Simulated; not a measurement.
# SiGeO4: one candidate of a structure search, part 2 of 4

Aim: relax a trial structure of SiGeO4 and see where it ends.

DFT PBE, scalar-relativistic, plane waves, PAW. Earlier steps stand in the parts before.

### Step 3. A loose first relaxation

input.yaml, as its differences from that of step 2:

```diff
@@ -31 +31,6 @@
   eigenvalues: true
+relax:
+  adjacent_minimum: "off"
+  f_tol: 0.04
+  max_steps: 70
+  cell: { stress_tol: 0.4 }
```

The run is started by

```sh
dft run input.yaml --threads 1 --pin off --max-ram 2560MiB --backend cpu --events-out ev --progress --plain --runs-dir out
```

Standard output:

```text
Warning: RAYON_NUM_THREADS=1 ignored (pool sized by the plan → 1); use --threads N
Engine: dft, aarch64-unknown-linux-gnu
Pseudopotentials: kind: paw
Pseudopotential: Si, paw, valence charge 4, recommended cutoff 420 eV (normal), Si.paw
Pseudopotential: Ge, paw, valence charge 14, recommended cutoff 420 eV (normal), Ge.paw
Pseudopotential: O, paw, valence charge 6, recommended cutoff 420 eV (normal), O.paw
Functional definition: PBE
  parameter kappa = 0.804
  parameter beta = 0.06672455060314922
  exchange = pbe_x(kappa = kappa, mu = beta*pi^2/3)
  correlation = pbe_c(beta = beta)
Crystal: 12 atoms, lattice volume = 215.212 Å³
Basis set: ecut = 420 eV, 4217 PW (Γ), exchange–correlation on 72×72×120 points (8 copies of the dense FFT grid, shifted against one another)
Bands: 54, of which v1, the nominal top of the filled ones, is band 42 counted from 1 (41 counted from 0)
Symmetry: 16 space group operations
Space group: P42/mmc (ITA 131), of the structure as read, at distance tolerance 6.0e-5 Å
k-points: 12 of 32
Non-local potential: Si, projectors of the file, l = 0: 2, l = 1: 2, l = 2: 2
Non-local potential: Ge, projectors of the file, l = 0: 2, l = 1: 2, l = 2: 3, l = 3: 1
Non-local potential: O, projectors of the file, l = 0: 2, l = 1: 2, l = 2: 1
PAW form: soft (Blöchl's): semilocal exchange-correlation on the pseudo side does not see the compensation charge
PAW one-centre angular grid: Si, 110 points (default); XC on 64 Gauss nodes
PAW one-centre angular grid: Ge, 590 points (default); XC on 64 Gauss nodes
PAW one-centre angular grid: O, 110 points (default); XC on 64 Gauss nodes
Initial density: superposition of atomic densities (neutral atoms: chi_scale 0, normalization atom), corrected by the library's trained network
Initial wavefunctions: pseudopotential atomic-orbital guess
Functional: x = pbe(κ = 0.804, μ = 0.2195149727645171), c = pbe(β = 0.06672455060314922)
SCF iter   1: F=—  HF=-14379.093200 eV  |F-HF|=—  |Δ(HF+E_count)|=         —  Δρ=7.32e-3  dr2=9.55e-2  ethr=1.77e-3  ⟨swp⟩=6.4  Hψ=2939  notcnv=0  defer=26
preconditioner: auto → LDOS  [metal: Δε(μ)=0.006 eV  Ē_g=17.295 eV  σ=0.100 eV  W_gap=0.03  n_scr=46 (ndim 8)  ℏωp=23.2 eV  f_vac=0.377  D(μ)=5.82/eV (n_scr^D=38)  β→1.0]
SCF iter   2: F=—  HF=-14379.108238 eV  |F-HF|=—  |Δ(HF+E_count)|=   1.50e-2  Δρ=6.15e-3  dr2=1.03e-1  ethr=1.14e-4  ⟨swp⟩=2.0  Hψ=1328  notcnv=0  defer=76
SCF iter   3: F=—  HF=-14379.092976 eV  |F-HF|=—  |Δ(HF+E_count)|=   1.53e-2  Δρ=1.35e-3  dr2=5.86e-3  ethr=1.14e-4  ⟨swp⟩=2.9  Hψ=1102  notcnv=0  defer=76
SCF iter   4: F=—  HF=-14379.093920 eV  |F-HF|=—  |Δ(HF+E_count)|=   9.44e-4  Δρ=8.47e-4  dr2=1.23e-3  ethr=6.97e-6  ⟨swp⟩=2.0  Hψ=1069  notcnv=0  defer=76
SCF iter   5: F=—  HF=-14379.093482 eV  |F-HF|=—  |Δ(HF+E_count)|=   4.38e-4  Δρ=3.04e-4  dr2=2.29e-4  ethr=1.46e-6  ⟨swp⟩=2.0  Hψ=1036  notcnv=0  defer=76
SCF iter   6: F=—  HF=-14379.093465 eV  |F-HF|=—  |Δ(HF+E_count)|=   1.68e-5  Δρ=6.66e-5  dr2=6.42e-6  ethr=2.73e-7  ⟨swp⟩=2.0  Hψ=1076  notcnv=0  defer=76
SCF iter   7: F=—  HF=-14379.091123 eV  |F-HF|=—  |Δ(HF+E_count)|=   2.34e-3  Δρ=3.73e-5  dr2=1.68e-6  ethr=7.64e-9  ⟨swp⟩=2.0  Hψ=1092  notcnv=0  defer=76
SCF iter   8: F=-14379.091124 eV  HF=-14379.091124 eV  |F-HF|=1.13e-8  |Δ(HF+E_count)|=   4.82e-7  Δρ=4.66e-6  dr2=2.99e-8  ethr=1.19e-10  ⟨swp⟩=12.2  Hψ=3442  notcnv=0
SCF 1 converged in 8 iterations: F = -14379.091124 eV  dr2 = 2.99e-8
relax step   1: F+E_penalty+E_count = -14379.09112363 eV  Δ(F+E_penalty+E_count) = +0.000e0 eV  max|allowed force component| = 1.328e1 eV/Å  Δτ_max = 0.0000 Å  P = +40.188 GPa  Ω = 215.212 Å³  (8 SCF iters, dr2 threshold 1.00e-7 eV, accepted)
Crystal: 12 atoms, lattice volume = 226.921 Å³
Basis set: ecut = 420 eV, 4483 PW (Γ), exchange–correlation on 72×72×120 points (8 copies of the dense FFT grid, shifted against one another)
Initial density: handed on by an earlier stage of this run
Initial wavefunctions: those handed on with the density
iter 1 solved again at ethr=3.91e-4 eV; its pass at ethr=3.10e-3 eV (dr2=3.29e-1 eV) is discarded
SCF iter   1: F=—  HF=-14390.666432 eV  |F-HF|=—  |Δ(HF+E_count)|=         —  Δρ=1.65e-2  dr2=3.40e-1  ethr=3.91e-4  ⟨swp⟩=2.6  Hψ=3150  notcnv=0
preconditioner: auto → Resta (q_TF=auto, 2.312 Å⁻¹)  ε∞=2.8  [insulator: Δε(μ)=0.327 eV  Ē_g=17.044 eV  σ=0.100 eV  W_gap=0.97  n_scr=46 (ndim 8)  ℏωp=22.6 eV  f_vac=0.391  D(μ)=0.12/eV (n_scr^D=0)  ε∞_Penn≈2.8]
SCF iter   2: F=—  HF=-14390.600684 eV  |F-HF|=—  |Δ(HF+E_count)|=   6.57e-2  Δρ=8.30e-3  dr2=7.11e-2  ethr=3.91e-4  ⟨swp⟩=2.9  Hψ=1325  notcnv=0
SCF iter   3: F=—  HF=-14390.596994 eV  |F-HF|=—  |Δ(HF+E_count)|=   3.69e-3  Δρ=2.07e-3  dr2=7.63e-3  ethr=8.46e-5  ⟨swp⟩=3.0  Hψ=1234  notcnv=0
SCF iter   4: F=—  HF=-14390.595711 eV  |F-HF|=—  |Δ(HF+E_count)|=   1.28e-3  Δρ=4.42e-4  dr2=6.30e-4  ethr=9.09e-6  ⟨swp⟩=2.0  Hψ=1094  notcnv=0
SCF iter   5: F=—  HF=-14390.594350 eV  |F-HF|=—  |Δ(HF+E_count)|=   1.36e-3  Δρ=2.36e-4  dr2=1.34e-4  ethr=7.49e-7  ⟨swp⟩=2.0  Hψ=1144  notcnv=0
SCF iter   6: F=—  HF=-14390.594374 eV  |F-HF|=—  |Δ(HF+E_count)|=   2.44e-5  Δρ=1.44e-4  dr2=4.25e-5  ethr=1.59e-7  ⟨swp⟩=2.0  Hψ=1006  notcnv=0
SCF iter   7: F=—  HF=-14390.594372 eV  |F-HF|=—  |Δ(HF+E_count)|=   1.77e-6  Δρ=2.14e-5  dr2=1.48e-6  ethr=5.06e-8  ⟨swp⟩=2.0  Hψ=917  notcnv=0
SCF iter   8: F=-14390.594373 eV  HF=-14390.594373 eV  |F-HF|=2.49e-8  |Δ(HF+E_count)|=   1.10e-6  Δρ=3.64e-6  dr2=4.87e-8  ethr=1.43e-9  ⟨swp⟩=8.8  Hψ=2844  notcnv=0
SCF 2 converged in 8 iterations: F = -14390.594373 eV  dr2 = 4.87e-8
relax step   2: F+E_penalty+E_count = -14390.59437328 eV  Δ(F+E_penalty+E_count) = -1.150e1 eV  max|allowed force component| = 8.265e0 eV/Å  Δτ_max = 0.0984 Å  P = +14.539 GPa  Ω = 226.921 Å³  energy of the carried Pulay correction = -3.236e-2 eV  (8 SCF iters, dr2 threshold 1.20e-6 eV, accepted)
Crystal: 12 atoms, lattice volume = 222.974 Å³
Basis set: ecut = 420 eV, 4387 PW (Γ), exchange–correlation on 72×72×120 points (8 copies of the dense FFT grid, shifted against one another)
iter 1 solved again at ethr=2.02e-3 eV; its pass at ethr=3.10e-3 eV (dr2=1.70e0 eV) is discarded
SCF iter   1: F=—  HF=-14398.785376 eV  |F-HF|=—  |Δ(HF+E_count)|=         —  Δρ=3.44e-2  dr2=1.72e0  ethr=2.02e-3  ⟨swp⟩=1.4  Hψ=3321  notcnv=0
preconditioner: auto → Resta (q_TF=auto, 2.319 Å⁻¹)  ε∞=2.7  [insulator: Δε(μ)=1.155 eV  Ē_g=17.588 eV  σ=0.100 eV  W_gap=1.00  n_scr=46 (ndim 8)  ℏωp=22.8 eV  f_vac=0.366  D(μ)=0.00/eV (n_scr^D=0)  ε∞_Penn≈2.7]
SCF iter   2: F=—  HF=-14398.341515 eV  |F-HF|=—  |Δ(HF+E_count)|=   4.44e-1  Δρ=1.39e-2  dr2=1.61e-1  ethr=2.02e-3  ⟨swp⟩=3.0  Hψ=1200  notcnv=0
SCF iter   3: F=—  HF=-14398.327792 eV  |F-HF|=—  |Δ(HF+E_count)|=   1.37e-2  Δρ=5.70e-3  dr2=2.26e-2  ethr=1.92e-4  ⟨swp⟩=2.0  Hψ=1182  notcnv=0
SCF iter   4: F=—  HF=-14398.329534 eV  |F-HF|=—  |Δ(HF+E_count)|=   1.74e-3  Δρ=1.50e-3  dr2=2.37e-3  ethr=2.69e-5  ⟨swp⟩=2.3  Hψ=1090  notcnv=0  defer=1
SCF iter   5: F=—  HF=-14398.330107 eV  |F-HF|=—  |Δ(HF+E_count)|=   5.73e-4  Δρ=2.10e-4  dr2=1.37e-4  ethr=2.82e-6  ⟨swp⟩=2.2  Hψ=1068  notcnv=0  defer=1
SCF iter   6: F=—  HF=-14398.330288 eV  |F-HF|=—  |Δ(HF+E_count)|=   1.81e-4  Δρ=1.06e-4  dr2=3.46e-5  ethr=1.63e-7  ⟨swp⟩=2.0  Hψ=1105  notcnv=0  defer=1
SCF iter   7: F=—  HF=-14398.330291 eV  |F-HF|=—  |Δ(HF+E_count)|=   3.50e-6  Δρ=2.37e-5  dr2=1.51e-6  ethr=4.12e-8  ⟨swp⟩=2.0  Hψ=1095  notcnv=0  defer=1
SCF iter   8: F=-14398.330292 eV  HF=-14398.330292 eV  |F-HF|=6.25e-9  |Δ(HF+E_count)|=   6.78e-7  Δρ=4.11e-6  dr2=5.20e-8  ethr=1.43e-9  ⟨swp⟩=8.8  Hψ=2851  notcnv=0
SCF 3 converged in 8 iterations: F = -14398.330292 eV  dr2 = 5.20e-8
relax step   3: F+E_penalty+E_count = -14398.33029203 eV  Δ(F+E_penalty+E_count) = -7.736e0 eV  max|allowed force component| = 2.090e0 eV/Å  Δτ_max = 0.1969 Å  P = +4.451 GPa  Ω = 222.974 Å³  energy of the carried Pulay correction = -2.164e-2 eV  (8 SCF iters, dr2 threshold 1.20e-6 eV, accepted)
[... from here on, the SCF cycles and remarks between the steps are left out ...]
relax step   4: F+E_penalty+E_count = -14399.84783093 eV  Δ(F+E_penalty+E_count) = -1.518e0 eV  max|allowed force component| = 1.282e0 eV/Å  Δτ_max = 0.1108 Å  P = -3.048 GPa  Ω = 237.423 Å³  energy of the carried Pulay correction = -5.995e-2 eV  (7 SCF iters, dr2 threshold 1.20e-6 eV, accepted)
relax step   5: F+E_penalty+E_count = -14400.55874278 eV  Δ(F+E_penalty+E_count) = -7.109e-1 eV  max|allowed force component| = 1.024e-1 eV/Å  Δτ_max = 0.1133 Å  P = -1.907 GPa  Ω = 235.467 Å³  energy of the carried Pulay correction = -5.491e-2 eV  (7 SCF iters, dr2 threshold 1.20e-6 eV, accepted)
relax step   6: F+E_penalty+E_count = -14400.63459500 eV  Δ(F+E_penalty+E_count) = -7.585e-2 eV  max|allowed force component| = 5.632e-2 eV/Å  Δτ_max = 0.0054 Å  P = -1.495 GPa  Ω = 235.306 Å³  energy of the carried Pulay correction = -5.450e-2 eV  (5 SCF iters, dr2 threshold 1.20e-6 eV, accepted)
relax step   7: F+E_penalty+E_count = -14400.75446242 eV  Δ(F+E_penalty+E_count) = -1.199e-1 eV  max|allowed force component| = 2.467e-1 eV/Å  Δτ_max = 0.0441 Å  P = +0.015 GPa  Ω = 233.467 Å³  energy of the carried Pulay correction = -4.971e-2 eV  (6 SCF iters, dr2 threshold 1.20e-6 eV, accepted)
relax step   8: F+E_penalty+E_count = -14400.76212089 eV  Δ(F+E_penalty+E_count) = -7.658e-3 eV  max|allowed force component| = 1.138e-1 eV/Å  Δτ_max = 0.0110 Å  P = -0.020 GPa  Ω = 233.468 Å³  energy of the carried Pulay correction = -4.971e-2 eV  (5 SCF iters, dr2 threshold 1.20e-6 eV, accepted)
relax step   9: F+E_penalty+E_count = -14400.76379186 eV  Δ(F+E_penalty+E_count) = -1.671e-3 eV  max|allowed force component| = 7.015e-4 eV/Å  Δτ_max = 0.0042 Å  P = +0.019 GPa  Ω = 233.335 Å³  energy of the carried Pulay correction = -4.936e-2 eV  (4 SCF iters, dr2 threshold 8.09e-7 eV, accepted)
relax step  10: F+E_penalty+E_count = -14400.87972710 eV  Δ(F+E_penalty+E_count) = -1.159e-1 eV  max|allowed force component| = 3.715e-3 eV/Å  Δτ_max = 0.0000 Å  P = +0.732 GPa  Ω = 233.335 Å³  stress off target by 1.02e0 GPa  SCF on the basis re-selected at this cell (its energy is not comparable with the rows above)  (7 SCF iters)
relax step  11: F+E_penalty+E_count = -14400.88691640 eV  Δ(F+E_penalty+E_count) = -7.189e-3 eV  max|allowed force component| = 2.129e-2 eV/Å  Δτ_max = 0.0126 Å  P = -0.008 GPa  Ω = 234.996 Å³  energy of the carried Pulay correction = -4.134e-3 eV  (6 SCF iters, dr2 threshold 1.20e-6 eV, accepted)
iter 1 solved again at ethr=2.40e-7 eV; its pass at ethr=3.10e-3 eV (dr2=2.02e-4 eV) is discarded
SCF iter   1: F=—  HF=-14400.885864 eV  |F-HF|=—  |Δ(HF+E_count)|=         —  Δρ=2.88e-4  dr2=1.61e-5  ethr=2.40e-7  ⟨swp⟩=3.1  Hψ=4466  notcnv=0
preconditioner: auto → Resta (q_TF=auto, 2.298 Å⁻¹)  ε∞=2.6  [insulator: Δε(μ)=1.703 eV  Ē_g=17.767 eV  σ=0.100 eV  W_gap=1.00  n_scr=46 (ndim 8)  ℏωp=22.2 eV  f_vac=0.386  D(μ)=0.00/eV (n_scr^D=0)  ε∞_Penn≈2.6]
SCF iter   2: F=—  HF=-14400.889288 eV  |F-HF|=—  |Δ(HF+E_count)|=   3.42e-3  Δρ=1.47e-4  dr2=2.73e-6  ethr=1.92e-8  ⟨swp⟩=3.0  Hψ=1233  notcnv=0
SCF iter   3: F=—  HF=-14400.890457 eV  |F-HF|=—  |Δ(HF+E_count)|=   1.17e-3  Δρ=5.84e-5  dr2=6.03e-7  ethr=3.25e-9  ⟨swp⟩=3.0  Hψ=1300  notcnv=0
SCF iter   4: F=—  HF=-14400.890913 eV  |F-HF|=—  |Δ(HF+E_count)|=   4.56e-4  Δρ=2.03e-5  dr2=2.45e-7  ethr=7.18e-10  ⟨swp⟩=3.0  Hψ=1153  notcnv=0
SCF iter   5: F=—  HF=-14400.891018 eV  |F-HF|=—  |Δ(HF+E_count)|=   1.05e-4  Δρ=1.95e-6  dr2=1.48e-8  ethr=2.92e-10  ⟨swp⟩=2.7  Hψ=1091  notcnv=0
SCF iter   6: F=-14400.891018 eV  HF=-14400.891018 eV  |F-HF|=1.52e-8  |Δ(HF+E_count)|=   2.01e-7  Δρ=9.56e-7  dr2=3.48e-9  ethr=9.14e-12  ⟨swp⟩=7.2  Hψ=2803  notcnv=0
SCF 12 converged in 6 iterations: F = -14400.891018 eV  dr2 = 3.48e-9
relax step  12: F+E_penalty+E_count = -14400.89101849 eV  Δ(F+E_penalty+E_count) = -4.102e-3 eV  max|allowed force component| = 2.129e-2 eV/Å  Δτ_max = 0.0000 Å  P = +0.001 GPa  Ω = 234.996 Å³  stress off target by 6.68e-2 GPa  SCF on the basis re-selected at this cell (its energy is not comparable with the rows above)  (6 SCF iters)
basis re-selected at this cell: Δ(F+E_penalty+E_count) = -4.102e-3 eV, ΔP = +0.009 GPa vs the last step (what re-selecting the basis moved, of the pressure what is left beyond the Pulay correction that the steps carried, after the strain that the cell walked since its last selection, with what the two solves' SCF thresholds leave and, on support functions, any second-order correction that the steps lacked; it is no measure of the basis error at this ecutwfc). This SCF's stress stands 6.68e-2 GPa from its target on what of the cell is left free (relax.cell.stress_tol is 4.00e-1 GPa) and its largest allowed force component is 2.13e-2 eV/Å (relax.f_tol is 4.00e-2 eV/Å): within both
SCF converged after 6 iterations
Free energy (F): -14400.891018 eV
Harris-Foulkes:  -14400.891018 eV  (|F-HF|=1.52e-8)
Internal energy: -14400.891018 eV  (E = F + TS)
E sigma→0 (E₀):  -14400.891018 eV
Fermi energy:    1.990646 eV
--- Per-component energies (eV) ---
  E_band       = -865.639949
  E_kinetic    = 1722.272151
  E_local      = -12837.083323  (includes V_loc(G=0)·N_el)
  E_nonlocal   = 1284.905651
  E_hartree    = 5440.564335
  E_xc         = -846.112546
  E_vxc        = -969.467167  (∫ρ·V_xc dr)
  E_paw        = -6350.444294  (= ΣΔE_a)
  E_vpaw       = -947.412333  (= ΣTr[D̂ρ^β])
  E_aug_tail   = 0.020647  (compensation charges beyond the density's cutoff)
  E_ewald      = -2815.013639
  E_smearing   = -0.000000  (= −TS)
  E_closure    = -0.000000  (closes the sum)
  Σ components = -14400.891018   (vs F -14400.891018, Δ=0.00e0)
--- Forces (eV/Å), atoms counted from 1 ---
  atom   1  Si     0.00000000     0.00000000     0.00000000
  atom   2  Si     0.00000000    -0.00000000     0.00000000
  atom   3  Ge     0.00000000     0.00000000     0.00000000
  atom   4  Ge     0.00000000     0.00000000     0.00000000
  atom   5  O     -0.01850409     0.00000000     0.02129384
  atom   6  O      0.01850409     0.00000000     0.02129384
  atom   7  O     -0.01850409     0.00000000    -0.02129384
  atom   8  O      0.01850409     0.00000000    -0.02129384
  atom   9  O     -0.00000000    -0.01850409    -0.02129384
  atom  10  O      0.00000000     0.01850409    -0.02129384
  atom  11  O     -0.00000000    -0.01850409     0.02129384
  atom  12  O      0.00000000     0.01850409     0.02129384
  max |Σ_I F_I| component: 5.55e-17 eV/Å
--- Stress (GPa, compression-positive) ---
        0.035434       0.000000       0.000000
        0.000000       0.035434       0.000000
        0.000000       0.000000      -0.066752
  P = ⅓ Tr σ = 0.0014 GPa (0.014 kbar)
--- Band table (eV; the first three rows and the last of 12) ---
  k-point 0: bands = ["-23.3633", "-23.3521", "-23.2727", "-23.2727", "-23.2640", "-23.2640", "-23.0467", "-23.0446", "-23.0310", "-23.0309", "-18.8212", "-17.9093", "-17.8271", "-16.6913", "-16.6913", "-16.5876", "-15.9342", "-15.9342", "-9.9296", "-8.3388", "-6.7255", "-5.2556", "-5.2556", "-5.1481", "-3.6527", "-3.6527", "-3.1889", "-2.7225", "-2.5838", "-2.5838", "-1.4453", "-1.0894", "-1.0894", "-0.7355", "-0.6292", "-0.5851", "-0.4773", "0.0419", "0.0419", "0.2170", "1.1020", "1.1020", "2.8474", "5.2225", "5.9205", "6.0289", "6.0289", "6.6377", "8.0722", "8.3826", "8.9641", "9.3308", "9.9079", "9.9079"]
  k-point 1: bands = ["-23.3577", "-23.3577", "-23.2724", "-23.2724", "-23.2643", "-23.2643", "-23.0456", "-23.0456", "-23.0309", "-23.0309", "-18.5626", "-18.5626", "-17.0189", "-17.0189", "-16.6910", "-16.6910", "-15.9346", "-15.9346", "-9.2917", "-9.2917", "-5.7717", "-5.7717", "-5.2054", "-5.2054", "-3.8658", "-3.8658", "-2.9603", "-2.9603", "-2.2723", "-2.2723", "-1.2403", "-1.2403", "-1.2343", "-1.2343", "-0.5781", "-0.5781", "-0.0629", "-0.0629", "0.0426", "0.0426", "1.0794", "1.0794", "3.7928", "3.7928", "6.1241", "6.1241", "6.7470", "6.7470", "8.2910", "8.2910", "8.6633", "8.6633", "10.1179", "10.1179"]
  k-point 2: bands = ["-23.3604", "-23.3503", "-23.2768", "-23.2727", "-23.2662", "-23.2640", "-23.0465", "-23.0444", "-23.0311", "-23.0309", "-18.7097", "-17.8716", "-17.8107", "-16.8461", "-16.6910", "-16.6849", "-16.0018", "-15.9339", "-9.5823", "-8.0241", "-6.9733", "-5.2686", "-5.2342", "-5.2057", "-3.7264", "-3.6247", "-3.0737", "-2.7546", "-2.6183", "-2.5324", "-1.3641", "-1.3159", "-1.2500", "-0.7754", "-0.6738", "-0.5393", "-0.5268", "-0.3468", "0.0427", "0.1042", "0.7508", "1.1162", "3.4352", "5.0401", "5.9431", "6.2288", "6.3029", "7.1872", "7.8586", "8.3073", "9.0514", "9.1461", "9.6981", "9.9188"]
  k-point 11: bands = ["-23.3479", "-23.3479", "-23.2810", "-23.2810", "-23.2687", "-23.2687", "-23.0448", "-23.0448", "-23.0311", "-23.0311", "-17.9507", "-17.9507", "-17.6742", "-17.6742", "-16.8231", "-16.8231", "-16.0366", "-16.0366", "-7.2887", "-7.2887", "-7.2254", "-7.2254", "-5.4668", "-5.4668", "-3.3087", "-3.3087", "-2.7523", "-2.7523", "-2.2618", "-2.2618", "-1.6164", "-1.6164", "-1.5485", "-1.5485", "-1.0981", "-1.0981", "-0.5354", "-0.5354", "-0.1221", "-0.1221", "0.4207", "0.4207", "5.6382", "5.6382", "5.7897", "5.7897", "7.1610", "7.1610", "8.3940", "8.3940", "9.6615", "9.6615", "9.6982", "9.6982"]
--- Relaxed structure (10 steps of the walk, 10 accepted, 2 SCFs on fresh bases) ---
  F+E_penalty+E_count = -14400.89101849 eV   max|allowed force component| = 2.129e-2 eV/Å   (the final SCF, on the basis selected at the relaxed cell)
  cell:  # Å, volume = 234.9958 Å³
    - [5.301010705790118, 1.9896081174090918e-33, 0.0]
    - [1.9896081174090918e-33, 5.301010705790118, 0.0]
    - [0.0, 0.0, 8.362628954771385]
  atoms:
    - { symbol: Si, position: [0.5, 8.952988043431034e-19, 1.6559045818183595e-20] }
    - { symbol: Si, position: [-6.478178340368788e-19, 0.5, 0.5] }
    - { symbol: Ge, position: [-6.478178340368813e-19, 8.952988043431042e-19, 0.25] }
    - { symbol: Ge, position: [-6.478178340368813e-19, 8.952988043431038e-19, 0.7500000000000001] }
    - { symbol: O, position: [0.2828519915014661, 8.952988043431038e-19, 0.14411619055171002] }
    - { symbol: O, position: [0.717148008498534, 8.952988043431042e-19, 0.14411619055171002] }
    - { symbol: O, position: [0.28285199150146606, 8.952988043431038e-19, 0.85588380944829] }
    - { symbol: O, position: [0.717148008498534, 8.952988043431042e-19, 0.85588380944829] }
    - { symbol: O, position: [-6.478178340368796e-19, 0.28285199150146606, 0.35588380944828996] }
    - { symbol: O, position: [-6.478178340368793e-19, 0.717148008498534, 0.35588380944828996] }
    - { symbol: O, position: [-6.4781783403687945e-19, 0.28285199150146606, 0.6441161905517101] }
    - { symbol: O, position: [-6.478178340368798e-19, 0.717148008498534, 0.6441161905517101] }
```

Run time: 89 s. Hardware: 1 thread of Arm Neoverse V2, shared host; peak memory 0.49 GiB.

Step by step:

```
step  energy from step 1 (eV/cell)  largest force component (eV/Å)  pressure (GPa)  volume (Å³)
   1                        0.0000                         13.2762           40.19       215.21
   2                      -11.5032                          8.2654           14.54       226.92
   3                      -19.2392                          2.0896            4.45       222.97
   4                      -20.7567                          1.2824           -3.05       237.42
   5                      -21.4676                          0.1024           -1.91       235.47
   6                      -21.5435                          0.0563           -1.49       235.31
   7                      -21.6633                          0.2467            0.01       233.47
   8                      -21.6710                          0.1138           -0.02       233.47
   9                      -21.6727                          0.0007            0.02       233.33
  10                      -21.7886                          0.0037            0.73       233.33
  11                      -21.7958                          0.0213           -0.01       235.00
  12                      -21.7999                          0.0213            0.00       235.00
```

Step 1 is the start. Steps 10, 12 each repeat the geometry before them on a plane-wave basis chosen anew, so the energy can jump there without any move.

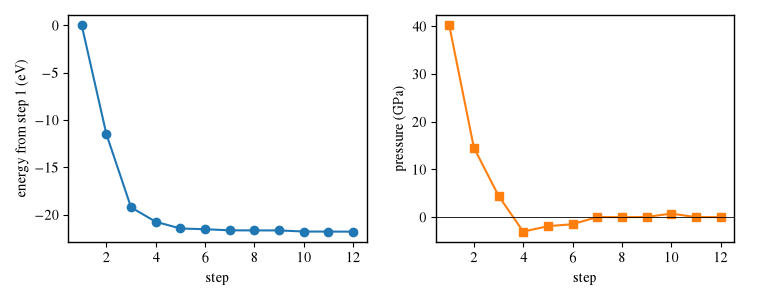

Energy and pressure along the relaxation.

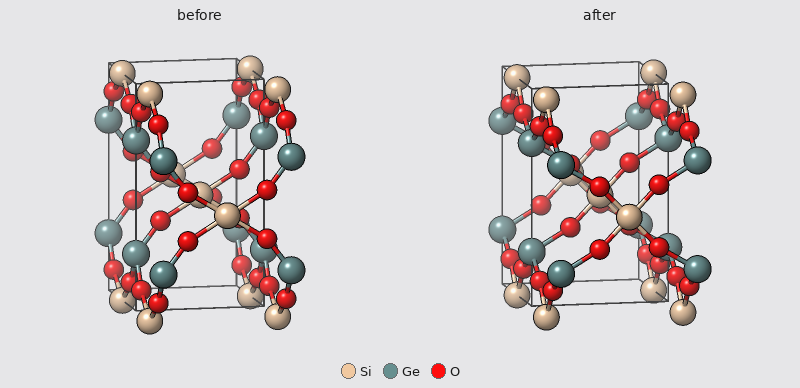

The structure before (left) and after (right) the relaxation, drawn at the same scale.

|  | before | after | change |
| --- | --- | --- | --- |
| a (Å) | 4.965 | 5.301 | +6.8 % |
| b (Å) | 4.965 | 5.301 | +6.8 % |
| c (Å) | 8.730 | 8.363 | -4.2 % |
| volume (Å³/atom) | 17.93 | 19.58 | +9.2 % |
| shortest distance (Å) | 1.566 | 1.667 | +6.4 % |
| space group (0.01 Å) | P4_2/mmc | P4_2/mmc | same |

The run keeps the 16 symmetry operations of the start, so it could not have lowered the symmetry.

(Part 2 of 4 ends here.)
